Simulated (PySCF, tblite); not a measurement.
# C2H7F2GeP: geometry, infrared bands and NMR shifts

Aim: predict the infrared bands and NMR shifts of C2H7F2GeP (`FC(F)[CH2][GeH2][PH2]`).

The runs use tblite 0.8.0 and PySCF 2.14.0, with density-fitted response routines of our own; the level of theory stands in each step. All values are computed, except where a source is named. Atoms count from 0, in the outputs and in this text.

**1. The molecule as given**

13 atoms, charge 0, multiplicity 1; geometry from: force field or distance geometry start.

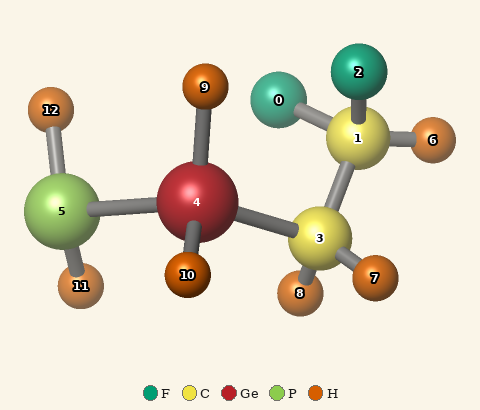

The starting geometry (fluorine teal, carbon yellow, germanium red, phosphorus green, hydrogen orange), atoms numbered.

**2. Optimising the geometry with GFN2-xTB**

What the job is given:

```
{"job": {"kind": "relax", "xc": "GFN2-xTB", "basis": "xTB"}, "charge": 0, "multiplicity": 1}
F     -0.422600     1.409600     0.998500
C     -1.446800     0.752400     0.304400
F     -1.424900     1.331500    -0.957500
C     -0.959600    -0.659700     0.055100
Ge     0.659800    -0.447900    -0.993400
P      2.385900    -0.248700     0.471900
H     -2.426500     0.841700     0.754400
H     -1.673500    -1.301800    -0.447100
H     -0.729200    -1.162000     1.038200
H      0.585600     0.910300    -1.763200
H      0.795600    -1.654900    -1.954200
H      2.111000    -0.941500     1.723900
H      2.540700     1.171600     0.751300
```

On the command line:

```bash
$ OMP_NUM_THREADS=1 python probes_run.py task.json out
```

One launch serves the whole session: the jobs run in the order shown.

What it wrote:

```text
step      E/eV     max force
  0    -591.19009    2.169
  1    -591.47146    1.856
  2    -591.77617    1.377
  3    -591.97423    1.476
  4    -592.11135    0.939
  5    -592.15618    0.635
  6    -592.18308    0.361
  7    -592.19538    0.314
  8    -592.20553    0.247
  9    -592.21355    0.193
 10    -592.22095    0.242
 11    -592.22860    0.239
 12    -592.23628    0.261
 13    -592.24136    0.207
 14    -592.24411    0.149
 15    -592.24588    0.125
 16    -592.24757    0.132
 17    -592.24954    0.141
 18    -592.25138    0.134
 19    -592.25284    0.099
 20    -592.25409    0.101
 21    -592.25544    0.114
 22    -592.25706    0.143
 23    -592.25877    0.151
 24    -592.26001    0.095
 25    -592.26067    0.063
 26    -592.26108    0.056
 27    -592.26151    0.065
 28    -592.26208    0.072
 29    -592.26283    0.082
 30    -592.26364    0.101
 31    -592.26430    0.091
 32    -592.26473    0.053
 33    -592.26496    0.038
 34    -592.26515    0.044
 35    -592.26540    0.077
 36    -592.26582    0.111
 37    -592.26648    0.130
 38    -592.26729    0.113
 39    -592.26803    0.072
 40    -592.26859    0.059
 41    -592.26902    0.067
 42    -592.26944    0.071
 43    -592.26977    0.046
 44    -592.26995    0.030
 45    -592.27006    0.028
 46    -592.27020    0.042
 47    -592.27044    0.056
 48    -592.27078    0.054
 49    -592.27112    0.044
 50    -592.27137    0.042
 51    -592.27154    0.039
 52    -592.27168    0.043
 53    -592.27179    0.033
 54    -592.27189    0.023
 55    -592.27201    0.030
 56    -592.27216    0.041
 57    -592.27236    0.053
 58    -592.27256    0.048
 59    -592.27273    0.032
 60    -592.27291    0.032
 61    -592.27313    0.040
 62    -592.27345    0.054
 63    -592.27378    0.050
 64    -592.27404    0.042
 65    -592.27422    0.042
 66    -592.27438    0.040
 67    -592.27461    0.046
 68    -592.27497    0.055
 69    -592.27549    0.062
 70    -592.27608    0.066
 71    -592.27655    0.066
 72    -592.27656    0.100
 73    -592.27726    0.065
 74    -592.27751    0.040
 75    -592.27778    0.041
 76    -592.27793    0.037
 77    -592.27808    0.033
 78    -592.27825    0.021
 79    -592.27836    0.018
 80    -592.27844    0.021
 81    -592.27849    0.023
 82    -592.27856    0.025
 83    -592.27864    0.023
 84    -592.27873    0.019
 85    -592.27881    0.031
 86    -592.27887    0.023
 87    -592.27898    0.022
 88    -592.27908    0.025
 89    -592.27920    0.024
 90    -592.27930    0.023
 91    -592.27939    0.023
 92    -592.27948    0.024
 93    -592.27959    0.027
 94    -592.27970    0.030
 95    -592.27977    0.024
 96    -592.27984    0.022
 97    -592.27993    0.024
 98    -592.28005    0.025
 99    -592.28017    0.026
100    -592.28023    0.021
101    -592.28026    0.014
102    -592.28027    0.011
103    -592.28028    0.012
104    -592.28030    0.022
105    -592.28035    0.028
106    -592.28051    0.040
107    -592.28079    0.056
108    -592.28125    0.060
109    -592.28196    0.056
110    -592.28226    0.164
111    -592.28065    0.278
112    -592.28317    0.101
113    -592.28402    0.101
114    -592.28471    0.083
115    -592.28537    0.232
116    -592.28619    0.196
117    -592.28713    0.096
118    -592.28819    0.067
119    -592.28864    0.147
120    -592.28942    0.094
121    -592.29023    0.052
122    -592.29075    0.051
123    -592.29107    0.068
124    -592.29141    0.076
125    -592.29176    0.063
126    -592.29204    0.042
127    -592.29215    0.022
128    -592.29220    0.014
129    -592.29222    0.018
130    -592.29224    0.016
131    -592.29228    0.013
132    -592.29229    0.012
133    -592.29231    0.009
```

Step by step: (not every step is listed)

```
step  energy from step 0 (eV)  largest force (eV/Å)
   0                   0.0000                2.1693
   1                  -0.2814                1.8564
   2                  -0.5861                1.3772
   3                  -0.7841                1.4764
   4                  -0.9213                0.9391
   5                  -0.9661                0.6352
   6                  -0.9930                0.3612
   7                  -1.0053                0.3140
   8                  -1.0154                0.2475
  20                  -1.0640                0.1014
  32                  -1.0746                0.0531
  44                  -1.0799                0.0301
  56                  -1.0821                0.0412
  68                  -1.0849                0.0546
  80                  -1.0883                0.0208
  92                  -1.0894                0.0239
 104                  -1.0902                0.0217
 116                  -1.0961                0.1958
 128                  -1.1021                0.0145
 129                  -1.1021                0.0181
 130                  -1.1021                0.0157
 131                  -1.1022                0.0126
 132                  -1.1022                0.0117
 133                  -1.1022                0.0087
```

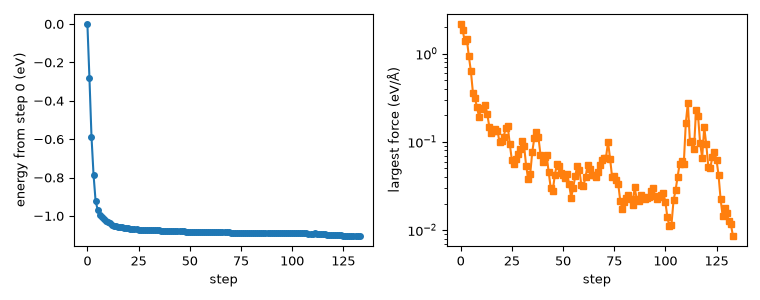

Energy and force, step by step.

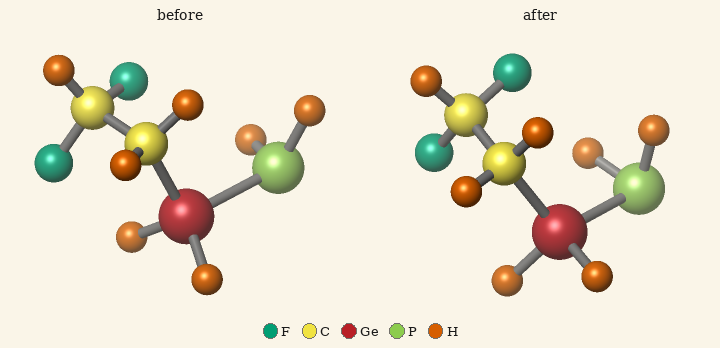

The geometry before (left) and after (right).

Close pairs (by a distance rule), those that changed most:

```
   bond  before (Å)  after (Å)  change (Å)
 P5–H12       1.456      1.386      -0.069
 C3–Ge4       1.941      2.010      +0.069
 P5–H11       1.457      1.389      -0.068
 Ge4–H9       1.563      1.507      -0.056
  F0–C1       1.401      1.360      -0.040
  C3–H8       1.128      1.088      -0.039
Ge4–H10       1.549      1.514      -0.034
  C1–F2       1.389      1.362      -0.027
```

The end geometry stands in the next job.

**3. Harmonic vibrations with GFN2-xTB**

What the job is given:

```
{"job": {"kind": "ir", "xc": "GFN2-xTB", "basis": "xTB"}, "charge": 0, "multiplicity": 1}
F     -0.500368     0.966585     1.544875
C     -1.324089     0.718673     0.490849
F     -1.033892     1.687169    -0.421832
C     -1.027747    -0.632457    -0.090014
Ge     0.784570    -0.570325    -0.957074
P      2.586322     0.067895     0.317186
H     -2.357962     0.880685     0.833504
H     -1.784309    -0.875893    -0.831508
H     -1.072265    -1.373522     0.705845
H      0.635729     0.268016    -2.199994
H      0.989933    -1.980713    -1.469102
H      2.047489    -0.474930     1.476376
H      2.052200     1.319304     0.583161
```

What it wrote:

```text
mode    cm-1     km/mol
  1      33.1      2.22
  2      90.5      1.35
  3     107.7      1.75
  4     130.9      9.41
  5     146.8     14.61
  6     347.4     22.30
  7     350.9     17.00
  8     364.3      2.42
  9     452.4     15.15
 10     498.5     12.50
 11     562.5     30.58
 12     597.8    100.25
 13     698.8     90.21
 14     740.7     25.16
 15     764.9     64.00
 16     779.5    180.12
 17     851.8    218.91
 18     934.5     55.88
 19     945.6    202.60
 20    1102.4     60.09
 21    1111.5      8.77
 22    1131.6     18.78
 23    1197.3     67.61
 24    1267.9     15.84
 25    1278.7     35.40
 26    1429.8      4.08
 27    1896.8    286.69
 28    1975.0    441.11
 29    2274.6    105.90
 30    2339.6    114.47
 31    2882.1     65.73
 32    3003.9     18.42
 33    3016.4      8.70
```

Which atoms move in the most intense modes:

```
cm⁻¹  km/mol                               atoms
 598   100.2         H10 39 %, H9 16 %, H12 11 %
 780   180.1  H9 25 %, C3 22 %, H8 16 %, H7 15 %
 852   218.9                   H9 48 %, H10 47 %
 946   202.6  C1 39 %, F0 19 %, H7 15 %, H8 13 %
1897   286.7                   H10 76 %, H9 23 %
1975   441.1                   H9 76 %, H10 23 %
2275   105.9                  H11 68 %, H12 29 %
2340   114.5                  H12 68 %, H11 29 %
```

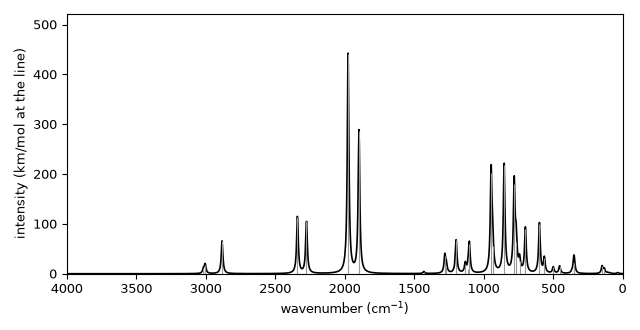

The infrared spectrum from these modes, unscaled. Lines are broadened to a width of 14 cm⁻¹ (Lorentzian).

**4. Shielding tensors: PBE0/pcSseg-1**

Same as in step 3 but for these lines:

```diff
@@ -1,2 +1,2 @@
-{"job": {"kind": "ir", "xc": "GFN2-xTB", "basis": "xTB"}, "charge": 0, "multiplicity": 1}
+{"job": {"kind": "nmr", "xc": "PBE0", "basis": "pcSseg-1"}, "charge": 0, "multiplicity": 1}
 F     -0.500368     0.966585     1.544875
```

With the program's defaults for keys left out, this is: GIAO PBE0/pcSseg-1 NMR shielding, non-relativistic, gas phase.

What it wrote:

```text
coarse grid: 52096 points
cycle   1  E = -2697.4215277406  dE = -1.448e-01  |g| = 1.063e+00  |ddm| = 3.215e+00
cycle   2  E = -2697.3475561152  dE =  7.397e-02  |g| = 1.246e+00  |ddm| = 1.124e+00
cycle   3  E = -2697.5309970108  dE = -1.834e-01  |g| = 1.289e-01  |ddm| = 7.135e-01
cycle   4  E = -2697.5331236790  dE = -2.127e-03  |g| = 5.493e-02  |ddm| = 9.358e-02
cycle   5  E = -2697.5335299967  dE = -4.063e-04  |g| = 5.782e-03  |ddm| = 3.664e-02
cycle   6  E = -2697.5335383317  dE = -8.335e-06  |g| = 1.689e-03  |ddm| = 8.439e-03
final grid: 108192 points
cycle   7  E = -2697.5335489507  dE =  9.733e-08  |g| = 1.887e-03  |ddm| = 4.425e-03
cycle   8  E = -2697.5335484751  dE =  4.756e-07  |g| = 2.416e-03  |ddm| = 4.367e-03
cycle   9  E = -2697.5335499824  dE = -1.507e-06  |g| = 2.633e-04  |ddm| = 2.241e-03
cycle  10  E = -2697.5335499946  dE = -1.217e-08  |g| = 3.861e-05  |ddm| = 2.503e-04
cycle  11  E = -2697.5335499948  dE = -1.987e-10  |g| = 3.020e-06  |ddm| = 2.111e-05
converged SCF energy = -2697.5335499948

GIAO shielding tensors (ppm)
atom      isotropic    diamagn.    paramagn.     s11        s22        s33       span
  0 F      287.740     476.862    -189.122    185.210    309.274    368.737    183.527
  1 C       63.938     237.748    -173.811     44.218     67.222     80.373     36.155
  2 F      287.921     476.867    -188.946    196.319    322.256    345.188    148.869
  3 C      158.193     254.753     -96.560    145.397    151.600    177.582     32.185
  4 Ge    1511.803    2756.248   -1244.445   1365.643   1549.310   1620.455    254.812
  5 P      609.180     966.369    -357.189    578.208    593.632    655.700     77.492
  6 H       25.137      27.105      -1.968     22.219     22.763     30.430      8.211
  7 H       30.138      31.080      -0.942     25.693     27.574     37.147     11.454
  8 H       30.214      31.602      -1.388     26.362     27.683     36.595     10.234
  9 H       27.327      29.473      -2.146     20.559     22.626     38.795     18.236
 10 H       27.740      29.281      -1.541     20.540     22.794     39.885     19.345
 11 H       30.272      30.177       0.095     24.830     28.063     37.924     13.094
 12 H       30.028      30.060      -0.031     24.265     28.254     37.566     13.301
```

Run time: 21 s. Hardware: 1 thread of Arm Neoverse V1, shared host; peak memory 0.72 GiB.

The references, computed at this level on geometries of the same kind, shield at (ppm): ¹H TMS 31.72, ¹³C TMS 186.9, ¹⁹F CFCl3 170.9, ³¹P H3PO4 318.4, ⁷³Ge GeMe4 1331. Their shielding less the atom's gives the shift. The references are single molecules in the gas phase, so shifts against H2O, NH3, PH3, H3PO4 or CFCl3 are not on the usual liquid scales and can be off by tens of ppm. Atoms listed in one row are averaged.

```
   atoms                             environment  σ (ppm)  δ (ppm)
      C1                    sp3 CH bonded to 2 F     63.9    123.0
      C3                    sp3 CH2 bonded to Ge    158.2     28.7
      H6     hydrogen on an sp3 CH bonded to 2 F    25.14     6.58
 H9, H10  hydrogen on a germanium bonded to C, P    27.53     4.18
H11, H12   hydrogen on a phosphorus bonded to Ge    30.15     1.57
  H7, H8     hydrogen on an sp3 CH2 bonded to Ge    30.18     1.54
  F0, F2                 fluorine of a CF2 group    287.8   -116.9
     Ge4           germanium bonded to C, P, 2 H     1512     -181
      P5            phosphorus bonded to Ge, 2 H    609.2   -290.8
```

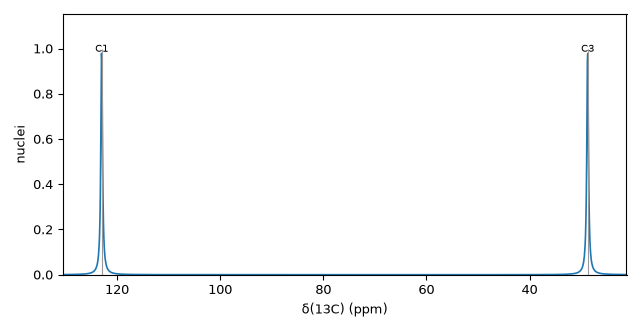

¹³C lines at the computed shifts, without couplings. Lines are broadened to a width of 0.38 ppm (Lorentzian).

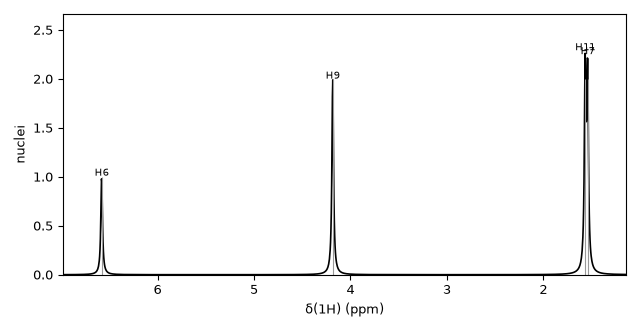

¹H lines at the computed shifts, without couplings. Lines are broadened to a width of 0.02 ppm (Lorentzian).

The run also stored atomic charges by several schemes (e):

```
 atoms  Mulliken    IAO  Hirshfeld  ESP fit
F0, F2     -0.31  -0.31      -0.10    -0.27
    C1      0.51   0.45       0.14     0.52
    C3     -0.52  -0.54      -0.17    -0.58
   Ge4      0.12   0.45       0.27     0.51
    P5     -0.06  -0.06      -0.01    -0.38
```

Hirshfeld charges:

F0 -0.10; C1 0.14; F2 -0.10; C3 -0.17; Ge4 0.27; P5 -0.01; H6 0.05; H7 0.05; H8 0.04; H9 -0.07; H10 -0.08; H11 -0.01; H12 -0.01

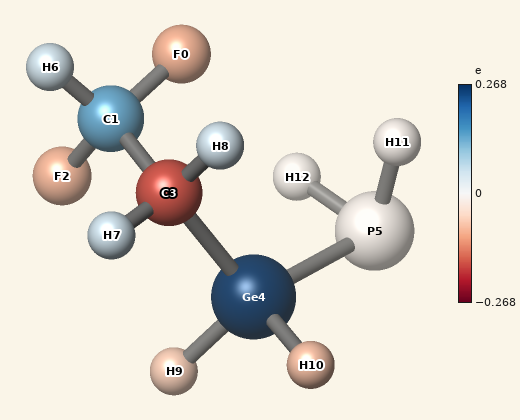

Hirshfeld charges, as colours on the atoms.

Mayer bond orders: F0–C1 0.93, C1–F2 0.93, C1–C3 1.02, C3–Ge4 0.86, Ge4–P5 1.05.

**5. Outcome**

```
                                                                 quantity                       value
                                strongest single infrared mode (GFN2-xTB)       1975 cm⁻¹, 441 km/mol
                                             zero-point energy (GFN2-xTB)               50.5 kcal/mol
                                   ¹³C shifts against TMS (PBE0/pcSseg-1)             123.0, 28.7 ppm
   ¹H shifts against TMS (PBE0/pcSseg-1, means over atoms taken as alike)  6.58, 4.18, 1.57, 1.54 ppm
¹⁹F shifts against CFCl3 (PBE0/pcSseg-1, means over atoms taken as alike)                  -116.9 ppm
                                ⁷³Ge shifts against GeMe4 (PBE0/pcSseg-1)                    -181 ppm
                                 ³¹P shifts against H3PO4 (PBE0/pcSseg-1)                  -290.8 ppm
```

Relaxing lowered the energy by 1.102 eV in 133 steps; the close pair that moved most is P5–H12, from 1.456 to 1.386 Å. No mode is imaginary among the 33: a minimum at this level. The strongest single mode, at 1975 cm⁻¹, moves mainly H9. GFN2-xTB is a fitted tight-binding method: band positions and strengths are rough. Its intensities can rank the bands wrongly. The most deshielded hydrogen is H6 (hydrogen on an sp3 CH bonded to 2 F), at 6.58 ppm: its carbon carries F, an electronegative neighbour. At PBE0/pcSseg-1: The largest span, 255 ppm, is at Ge4, where the paramagnetic term is -1244 ppm. Spin-orbit coupling is left out, which matters for shieldings and couplings at and beside the heavy atoms.
